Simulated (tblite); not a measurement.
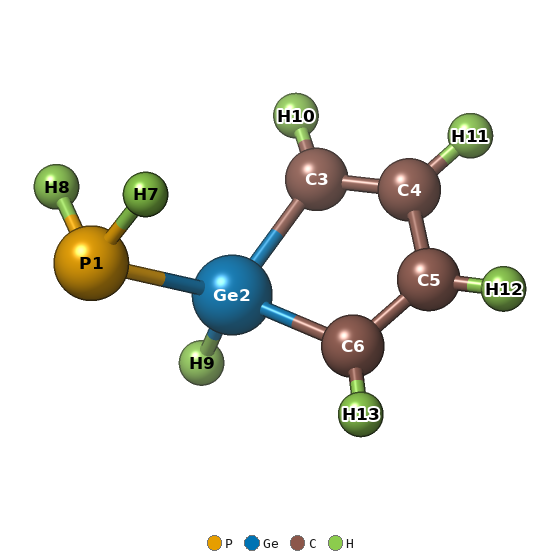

Computed geometry: GFN2-xTB optimisation. A GFN2-xTB frequency run at this geometry shows a minimum.

Which atoms are bonded, and how long are the bonds?

```tsv
bond	length (Å)
P1–Ge2	2.318
P1–H7	1.389
P1–H8	1.389
Ge2–C3	1.967
Ge2–C6	1.961
Ge2–H9	1.519
C3–C4	1.335
C3–H10	1.077
C4–C5	1.457
C4–H11	1.082
C5–C6	1.336
C5–H12	1.082
C6–H13	1.077
```

Cost: the GFN2-xTB harmonic vibrations run behind this (13 atoms in its input) took 0.67 s (wall time) on one thread of Arm Neoverse N1, with a peak memory of 0.18 GiB. The host was shared with other jobs, which can slow a run.
